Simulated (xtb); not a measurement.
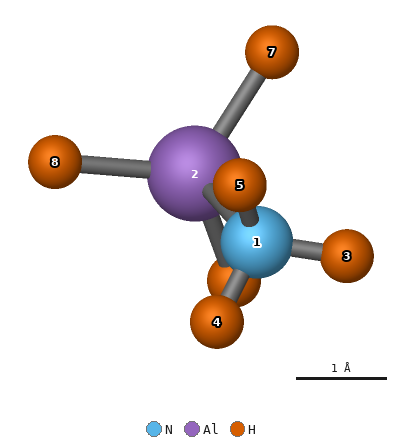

The input geometry (ball-and-stick view, seen at an oblique angle; atoms are numbered from 1 in the order of the input). Sticks mark near contacts. Bond lengths as drawn: Al–H 1.60 Å, Al–N 2.06 Å and H–N 1.01 Å.

# Energy and gradient calculation of AlNH6 (charge −1) (part 1 of 2)

- system: AlNH6, charge −1, multiplicity 2
- method: GFN2-xTB (xtb 6.7.1)

The geometry is that of the parent species in another charge or spin state. The geometry comes from this level: PBE0-D4/def2-TZVP.

**Output**
```
* xtb version 6.7.1
   ID    Z sym.   atoms
    1    7 N      1
    2   13 Al     2
    3    1 H      3-8

           -------------------------------------------------
          |                Calculation Setup                |
           -------------------------------------------------

          program call               : xtb in.coord --input xcontrol --grad --gfn 2
          coordinate file            : in.coord
          omp threads                :                     1

           -------------------------------------------------
          |                 G F N 2 - x T B                 |
           -------------------------------------------------

      * Hamiltonian:
        H0-scaling (s, p, d)           1.850000    2.230000    2.230000
        zeta-weighting                 0.500000
      * Dispersion:
        s8                             2.700000
        a1                             0.520000
        a2                             5.000000
        s9                             5.000000
      * Repulsion:
        kExp                           1.500000    1.000000
        rExp                           1.000000
      * Coulomb:
        alpha                          2.000000
        third order                    shell-resolved
        anisotropic                    true
        a3                             3.000000
        a5                             4.000000
        cn-shift                       1.200000
        cn-exp                         4.000000
        max-rad                        5.000000

          ...................................................
          :                      SETUP                      :
          :.................................................:
          :  # basis functions                  20          :
          :  # atomic orbitals                  19          :
          :  # shells                           11          :
          :  # electrons                        15          :
          :  max. iterations                   250          :
          :  Hamiltonian                  GFN2-xTB          :
          :  restarted?                      false          :
          :  GBSA solvation                  false          :
          :  PC potential                    false          :
          :  electronic temp.          300.0000000     K    :
          :  accuracy                    1.0000000          :
          :  -> integral cutoff          0.2500000E+02      :
          :  -> integral neglect         0.1000000E-07      :
          :  -> SCF convergence          0.1000000E-05 Eh   :
          :  -> wf. convergence          0.1000000E-03 e    :
          :  Broyden damping             0.4000000          :
          :  net charge                         -1          :
          :  unpaired electrons                  1          :
          ...................................................

 iter      E             dE          RMSdq      gap      omega  full diag
   1     -6.9111455 -0.691115E+01  0.132E+01    0.74       0.0  T
   2     -7.0786929 -0.167547E+00  0.581E+00    0.39       1.0  T
   3     -7.0961941 -0.175012E-01  0.157E+01    0.02       1.0  T
   4     -7.1106834 -0.144892E-01  0.537E+00    0.18       1.0  T
   5     -7.1188117 -0.812834E-02  0.668E+00    0.12       1.0  T
   6     -7.1231684 -0.435666E-02  0.442E+00    0.12       1.0  T
   7     -7.1232901 -0.121763E-03  0.435E+00    0.13       1.0  T
   8     -7.1213664  0.192367E-02  0.477E+00    0.13       1.0  T
   9     -7.1229400 -0.157357E-02  0.408E+00    0.10       1.0  T
  10     -7.1233397 -0.399662E-03  0.366E+00    0.08       1.0  T
  11     -7.1238078 -0.468159E-03  0.335E+00    0.08       1.0  T
  12     -7.1239627 -0.154813E-03  0.326E+00    0.06       1.0  T
  13     -7.1240764 -0.113737E-03  0.348E+00    0.04       1.0  T
  14     -7.1229673  0.110907E-02  0.428E+00    0.10       1.0  T
  15     -7.1236189 -0.651627E-03  0.455E+00    0.02       1.0  T
  16     -7.1107802  0.128388E-01  0.133E+01    0.00       1.0  T
  17     -7.1000505  0.107296E-01  0.170E+01    0.27       1.0  T
  18     -7.1173237 -0.172731E-01  0.922E+00    0.00       1.0  T
  19     -6.6310104  0.486313E+00  0.638E+01    0.71       1.0  T
  20     -2.2967712  0.433424E+01  0.169E+02    1.49       1.0  T
  21     -4.9426810 -0.264591E+01  0.134E+02    1.29       1.0  T
  22      6.7887411  0.117314E+02  0.488E+02   40.19       1.0  T
  23      6.8822525  0.935115E-01  0.615E+02   72.90       1.0  T
  24      6.8310067 -0.512458E-01  0.485E+02   35.90       1.0  T
  25     -6.5498155 -0.133808E+02  0.483E+01    3.90       1.0  T
  26      6.8007000  0.133505E+02  0.530E+02   51.48       1.0  T
  27     -3.0990839 -0.989978E+01  0.255E+02    5.48       1.0  T
  28      2.3446851  0.544377E+01  0.268E+02    3.48       1.0  T
  29      6.7112881  0.436660E+01  0.557E+02   69.73       1.0  T
  30     -6.0907321 -0.128020E+02  0.457E+01    0.84       1.0  T
  31      6.8918044  0.129825E+02  0.143E+03  535.56       1.0  T
  32      6.8425258 -0.492786E-01  0.243E+03 1590.25       1.0  T
  33      6.8045412 -0.379846E-01  0.439E+03 5075.54       1.0  T
  34      6.7986956 -0.584556E-02  0.473E+03 5900.70       1.0  T
  35      6.7992139  0.518258E-03  0.477E+03 6011.96       1.0  T
  36      6.7888510 -0.103629E-01  0.358E+03 3210.61       1.0  T
  37      6.7747266 -0.141244E-01  0.252E+03 1464.68       1.0  T
  38      6.7666540 -0.807256E-02  0.176E+03  629.88       1.0  T
  39      6.7709454  0.429136E-02  0.113E+03  209.94       1.0  T
  40      6.7894745  0.185292E-01  0.592E+02   34.94       1.0  T
  41     10.0566565  0.326718E+01  0.242E+02    0.09       1.0  T
  42      5.7704057 -0.428625E+01  0.202E+03 1106.54       1.0  T
  43      6.1657897  0.395384E+00  0.761E+02  142.86       1.0  T
  44      6.9137304  0.747941E+00  0.571E+02   72.54       1.0  T
  45      6.9036332 -0.100972E-01  0.145E+03  484.88       1.0  T
  46      7.0142538  0.110621E+00  0.774E+02  122.74       1.0  T
  47      7.2621865  0.247933E+00  0.517E+02   42.89       1.0  T
  48      2.8939291 -0.436826E+01  0.211E+02    5.48       1.0  T
  49      6.1337930  0.323986E+01  0.736E+02  120.75       1.0  T
  50      7.1961101  0.106232E+01  0.500E+02   36.11       1.0  T
  51     -2.2113345 -0.940744E+01  0.171E+02    0.14       1.0  T
  52      6.9058691  0.911720E+01  0.128E+03  407.83       1.0  T
  53      6.9690034  0.631343E-01  0.756E+02  124.54       1.0  T
  54      0.7560106 -0.621299E+01  0.184E+02    2.60       1.0  T
  55      6.1646216  0.540861E+01  0.829E+02  147.46       1.0  T
  56     -3.3985269 -0.956315E+01  0.281E+02    5.42       1.0  T
  57      5.6907880  0.908931E+01  0.672E+02   56.11       1.0  T
  58     -7.3975324 -0.130883E+02  0.303E+02    4.69       1.0  T
  59      0.9298424  0.832737E+01  0.169E+02    0.11       1.0  T
  60      1.4400197  0.510177E+00  0.356E+01    1.02       1.0  T
  61     -4.2100679 -0.565009E+01  0.112E+02    0.14       1.0  T
  62      5.5367024  0.974677E+01  0.893E+02  167.20       1.0  T
  63      4.8352688 -0.701434E+00  0.586E+02   11.19       1.0  T
  64     -7.1811385 -0.120164E+02  0.429E+02    4.70       1.0  T
  65     -3.7855858  0.339555E+01  0.975E+01    2.67       1.0  T
  66     -6.7537186 -0.296813E+01  0.506E+02    7.42       1.0  T
  67     -8.0164062 -0.126269E+01  0.330E+02    2.34       1.0  T
  68      4.5289777  0.125454E+02  0.571E+02    5.51       1.0  T
  69     -6.5921110 -0.111211E+02  0.181E+02    5.02       1.0  T
  70     -3.9601549  0.263196E+01  0.120E+02    0.08       1.0  T
  71     -6.8977179 -0.293756E+01  0.214E+02    4.45       1.0  T
  72     -7.0238502 -0.126132E+00  0.223E+02    4.51       1.0  T
  73     -7.8342593 -0.810409E+00  0.399E+02    2.87       1.0  T
  74      5.3219102  0.131562E+02  0.781E+02   29.23       1.0  T
  75      0.0611859 -0.526072E+01  0.796E+01    1.62       1.0  T
  76      5.2887042  0.522752E+01  0.659E+02   36.99       1.0  T
  77     -5.7324612 -0.110212E+02  0.150E+02    4.39       1.0  T
  78     -8.3002002 -0.256774E+01  0.305E+02    5.58       1.0  T
  79      5.7354677  0.140357E+02  0.886E+02   69.05       1.0  T
  80      1.3682893 -0.436718E+01  0.498E+01    0.03       1.0  T
  81     -8.4068103 -0.977510E+01  0.302E+02    6.63       1.0  T
  82     -6.7100543  0.169676E+01  0.504E+01    2.48       1.0  T
  83     -5.6339053  0.107615E+01  0.446E+01    0.17       1.0  T
  84      5.4612080  0.110951E+02  0.797E+02  186.62       1.0  T
  85     -5.0988464 -0.105601E+02  0.772E+01    3.00       1.0  T
  86     -6.4055814 -0.130674E+01  0.292E+01    0.90       1.0  T
  87     -8.2264470 -0.182087E+01  0.288E+02    7.15       1.0  T
  88      1.4791067  0.970555E+01  0.282E+02    2.33       1.0  T
  89     -8.1985682 -0.967767E+01  0.131E+02    6.27       1.0  T
  90     -8.0461275  0.152441E+00  0.154E+02    6.46       1.0  T
  91     -7.6104447  0.435683E+00  0.479E+01    5.97       1.0  T
  92     -6.7565580  0.853887E+00  0.125E+02    1.78       1.0  T
  93      5.3380880  0.120946E+02  0.815E+02   30.87       1.0  T
  94     -5.5419275 -0.108800E+02  0.110E+02    4.03       1.0  T
  95     -6.6607744 -0.111885E+01  0.625E+01    1.05       1.0  T
  96     -8.8566351 -0.219586E+01  0.214E+02    6.52       1.0  T
  97     -6.4768244  0.237981E+01  0.160E+02    4.21       1.0  T
  98     -3.2595920  0.321723E+01  0.537E+02    7.66       1.0  T
  99     -7.5164382 -0.425685E+01  0.187E+01    3.78       1.0  T
 100     -6.3772017  0.113924E+01  0.135E+02    4.01       1.0  T
 101     -7.9187095 -0.154151E+01  0.383E+02    6.49       1.0  T
 102     -7.9427918 -0.240823E-01  0.325E+02    6.26       1.0  T
 103     -7.8469133  0.958785E-01  0.352E+02    6.11       1.0  T
 104     -7.3615371  0.485376E+00  0.251E+02    5.77       1.0  T
 105     -7.3598209  0.171624E-02  0.346E+02    5.45       1.0  T
 106     -7.6595840 -0.299763E+00  0.259E+02    4.45       1.0  T
 107     -7.5454364  0.114148E+00  0.282E+02    3.63       1.0  T
 108     -7.0918580  0.453578E+00  0.295E+02    3.83       1.0  T
 109     -5.1339075  0.195795E+01  0.340E+02    4.95       1.0  T
 110     -6.6585040 -0.152460E+01  0.341E+02    7.09       1.0  T
 111     -7.4571303 -0.798626E+00  0.298E+02    6.44       1.0  T
 112     -6.5282135  0.928917E+00  0.315E+02    6.64       1.0  T
 113     -7.6950159 -0.116680E+01  0.266E+02    6.62       1.0  T
 114     -6.9188920  0.776124E+00  0.277E+02    6.55       1.0  T
 115     -7.5907674 -0.671875E+00  0.242E+02    6.65       1.0  T
 116     -7.2875407  0.303227E+00  0.236E+02    6.51       1.0  T
 117     -7.6937302 -0.406189E+00  0.198E+02    6.41       1.0  T
 118     -7.6782137  0.155165E-01  0.181E+02    6.28       1.0  T
 119     -7.8221652 -0.143952E+00  0.163E+02    6.25       1.0  T
 120     -7.9297674 -0.107602E+00  0.150E+02    6.37       1.0  T
 121     -8.0657139 -0.135947E+00  0.138E+02    6.62       1.0  T
 122     -8.1935884 -0.127875E+00  0.125E+02    7.08       1.0  T
 123     -8.3133278 -0.119739E+00  0.113E+02    7.76       1.0  T
 124     -8.4105154 -0.971876E-01  0.101E+02    8.67       1.0  T
 125     -8.4797499 -0.692345E-01  0.891E+01    9.66       1.0  T
 126     -8.5134950 -0.337452E-01  0.807E+01    9.54       1.0  T
 127     -8.5182843 -0.478924E-02  0.778E+01    9.33       1.0  T
 128     -8.5049336  0.133507E-01  0.801E+01    9.04       1.0  T
 129     -8.4769692  0.279644E-01  0.842E+01    8.51       1.0  T
 130     -8.4704296  0.653957E-02  0.724E+01    8.07       1.0  T
 131     -8.4846979 -0.142683E-01  0.617E+01    8.19       1.0  T
 132     -8.5023380 -0.176401E-01  0.544E+01    8.46       1.0  T
 133     -8.5166494 -0.143114E-01  0.501E+01    8.74       1.0  T
 134     -8.5201769 -0.352746E-02  0.525E+01    8.99       1.0  T
 135     -8.4995742  0.206027E-01  0.644E+01    8.93       1.0  T
 136     -8.4892699  0.103043E-01  0.685E+01    8.76       1.0  T
 137     -8.4873957  0.187413E-02  0.685E+01    8.70       1.0  T
 138     -8.4873853  0.104224E-04  0.681E+01    8.68       1.0  T
 139     -8.4900474 -0.266213E-02  0.685E+01    8.75       1.0  T
 140     -8.5076790 -0.176315E-01  0.636E+01    9.00       1.0  T
 141     -8.5110499 -0.337093E-02  0.638E+01    9.12       1.0  T
 142     -8.5002778  0.107721E-01  0.684E+01    9.04       1.0  T
 143     -8.4972253  0.305251E-02  0.662E+01    8.87       1.0  T
 144     -8.4957343  0.149105E-02  0.650E+01    8.78       1.0  T
 145     -8.4896471  0.608716E-02  0.645E+01    8.52       1.0  T
 146     -8.4946344 -0.498728E-02  0.511E+01    8.04       1.0  T
 147     -8.5152827 -0.206483E-01  0.412E+01    8.17       1.0  T
 148     -8.5350254 -0.197426E-01  0.306E+01    8.33       1.0  T
 149     -8.5522764 -0.172510E-01  0.230E+01    8.54       1.0  T
 150     -8.5662741 -0.139977E-01  0.171E+01    8.74       1.0  T
 151     -8.5783089 -0.120349E-01  0.131E+01    8.93       1.0  T
 152     -8.5891025 -0.107936E-01  0.101E+01    9.10       1.0  T
 153     -8.6000792 -0.109766E-01  0.782E+00    9.29       1.0  T
 154     -8.6124684 -0.123892E-01  0.581E+00    9.50       1.0  T
 155     -8.6250443 -0.125759E-01  0.430E+00    9.73       1.0  T
 156     -8.6328664 -0.782206E-02  0.357E+00    9.37       1.0  T
 157     -8.6350651 -0.219870E-02  0.310E+00    9.24       1.0  T
```

Cost: the xtb run behind this (8 atoms in its input) took 0.21 s (wall time) on one thread of Arm Neoverse N1. Launch command: `xtb in.coord --input xcontrol --grad --gfn 2 > in.out 2> xtb.err`. The host was shared with other jobs, which can slow a run.
